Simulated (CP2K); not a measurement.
**A workflow on C3H4AlN (SMILES C=C=C=[N][AlH2])**

Wanted: a geometry optimisation (GFN0-xTB), then molecular dynamics (GFN0-xTB) of C3H4AlN. 

The results are computed with CP2K 2026.2.

1 further run of the same task is left out (set aside as unsound or not needed).

## Step 1: The molecule

C3H4AlN: 9 atoms, total charge 0, spin state singlet. SMILES: `C=C=C=[N][AlH2]`. The shape comes from GFN2-xTB, which is rough for such elements, and wasn't checked as a minimum. The run starts from this shape.

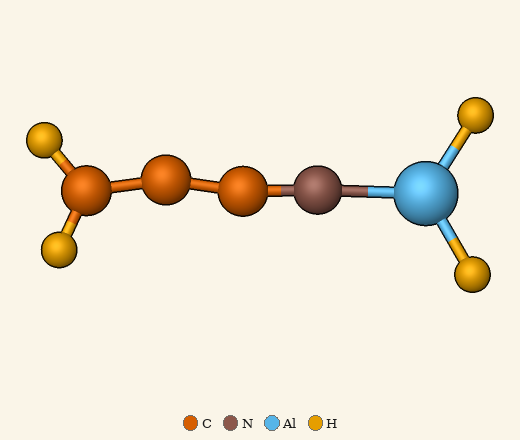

The structure, seen from a chosen angle (carbon orange, nitrogen brown, aluminium blue, hydrogen amber).

## Step 2: A geometry optimisation at GFN0-xTB (run 1)

The input, calc.inp:

```
&GLOBAL
  PROJECT_NAME calc
  RUN_TYPE GEO_OPT
  PRINT_LEVEL LOW
&END GLOBAL

&FORCE_EVAL
  METHOD QUICKSTEP
  &DFT
    &QS
      METHOD XTB
      EPS_DEFAULT 1.0E-10
      &XTB
        GFN_TYPE 0
        CHECK_ATOMIC_CHARGES F
      &END XTB
    &END QS
    &POISSON
      PERIODIC NONE
      POISSON_SOLVER ANALYTIC
    &END POISSON
    &SCF
      SCF_GUESS ATOMIC
      EPS_SCF 1.0E-07
      MAX_SCF 150
      ADDED_MOS 4
      &DIAGONALIZATION
        ALGORITHM STANDARD
      &END DIAGONALIZATION
      &MIXING
        METHOD DIRECT_P_MIXING
        ALPHA 0.4
      &END MIXING
      &SMEAR ON
        METHOD FERMI_DIRAC
        ELECTRONIC_TEMPERATURE [K] 300
      &END SMEAR
    &END SCF
    &PRINT
      &MOMENTS
        PERIODIC F
        REFERENCE COM
        MAX_MOMENT 1
      &END MOMENTS
      &MULLIKEN OFF
      &END MULLIKEN
      &HIRSHFELD OFF
      &END HIRSHFELD
    &END PRINT
  &END DFT
  # structure
  &SUBSYS
    # box in angstrom
    &CELL
      ABC 19.3 22.2 21.7
      PERIODIC NONE
    &END CELL
    &COORD
      UNIT bohr
      C      1.9248750     3.8365220    -2.9193434
      C      1.1290358     2.1844289    -1.2474649
      C      0.1193929     0.2781299    -0.1923552
      N     -0.7333271    -1.3964698     1.1488779
      Al    -1.9666758    -3.9262462     2.9584040
      H      1.5999177     3.6163122    -4.9308624
      H      2.9527349     5.5075312    -2.3515563
      H     -3.3537725    -6.1442177     1.6810059
      H     -1.6722186    -3.9560094     5.8532944
    &END COORD
    &TOPOLOGY
      &CENTER_COORDINATES
      &END CENTER_COORDINATES
    &END TOPOLOGY
  &END SUBSYS
&END FORCE_EVAL

&MOTION
  &GEO_OPT
    OPTIMIZER LBFGS
    MAX_ITER 100
    MAX_FORCE 4.5E-04
    RMS_FORCE 3.0E-04
  &END GEO_OPT
  # extra output
  &PRINT
    &TRAJECTORY
      &EACH
        GEO_OPT 1
      &END EACH
    &END TRAJECTORY
    &FORCES ON
      &EACH
        GEO_OPT 1
      &END EACH
    &END FORCES
    &RESTART OFF
    &END RESTART
    &RESTART_HISTORY OFF
    &END RESTART_HISTORY
  &END PRINT
&END MOTION
```

Started as:

```sh
$ OMP_NUM_THREADS=1 cp2k.psmp calc.inp > calc.out
```

The log of the run (excerpt; [...] marks lines left out):

```text
CP2K| version string:                                       CP2K version 2026.2
[...]
 GLOBAL| Method name                                                        CP2K
[...]
 GLOBAL| Run type                                                        GEO_OPT
[...]
                             - Atoms:                                          9
[...]
                             - Spherical basis functions:                     33
[...]
 Number of electrons:                                                         24
[...]
 ENERGY| Total FORCE_EVAL ( QS ) energy [hartree]            -12.824846809143811
[...]
 OPT| Step number                                                              1
[...]
 OPT| Total energy [hartree]                                      -12.8250836474
[...]
 OPT| Step number                                                             24
[...]
 OPT| Total energy [hartree]                                      -12.8273169491
[...]
 OPT| Step number                                                             25
[...]
 OPT| Total energy [hartree]                                      -12.8273192195
[...]
 ***                    GEOMETRY OPTIMIZATION COMPLETED                      ***
[...]
  Fermi energy:                                                -0.35607909642423
[...]
 TB_DIPOLE| Moment [Debye]         -0.46591047      -0.77402334      -0.34040698
 TB_DIPOLE| Derivative [a.u.]       0.00000000       0.00000000       0.00000000
 ENERGY| Total FORCE_EVAL ( QS ) energy [hartree]            -12.827319219466590
[...]
```

Run time: 0.68 s. Hardware: 1 thread of Arm Neoverse N1, shared host; peak memory 0.14 GiB.

Steps, from the record of the run:

| step | energy from the first frame kept (eV) | largest force (eV/Å) |
| --- | --- | --- |
| 1 | 0.0000 | 0.6076 |
| 3 | -0.0125 | 0.2121 |
| 5 | -0.0211 | 0.2454 |
| 7 | -0.0285 | 0.2129 |
| 9 | -0.0360 | 0.2528 |
| 11 | -0.0448 | 0.2978 |
| 13 | -0.0514 | 0.4555 |
| 15 | -0.0556 | 0.0758 |
| 17 | -0.0571 | 0.2169 |
| 19 | -0.0592 | 0.0937 |
| 21 | -0.0603 | 0.0886 |
| 23 | -0.0607 | 0.0389 |
| 25 | -0.0608 | 0.0303 |
| 26 | -0.0608 | 0.0303 |

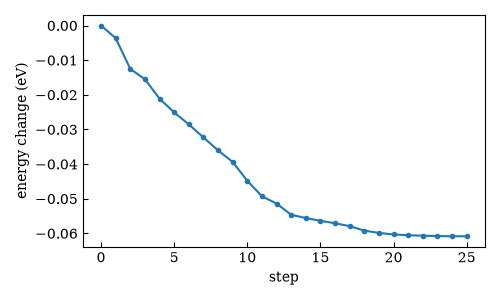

Energy along the run.

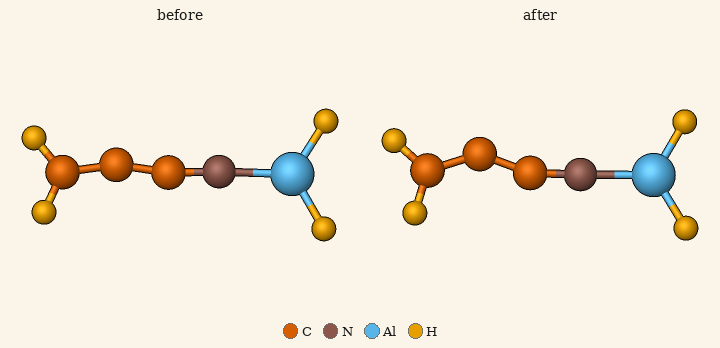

Before and after, at one scale.

After the run. Bond lengths: C1–C2 1.328 Å, C2–C3 1.299 Å, C3–N4 1.216 Å, N4–Al5 1.766 Å, C1–H6 1.090 Å, C1–H7 1.086 Å, Al5–H8 1.514 Å, Al5–H9 1.515 Å. Angles: C1–C2–C3 141.5°, C2–C3–N4 160.9°, C3–N4–Al5 178.5°, C2–C1–H6 124.4°, C2–C1–H7 119.9°, N4–Al5–H8 121.0°, N4–Al5–H9 119.9°, H6–C1–H7 115.7°, H8–Al5–H9 119.2°.

(Part 1 of 2 ends here.)
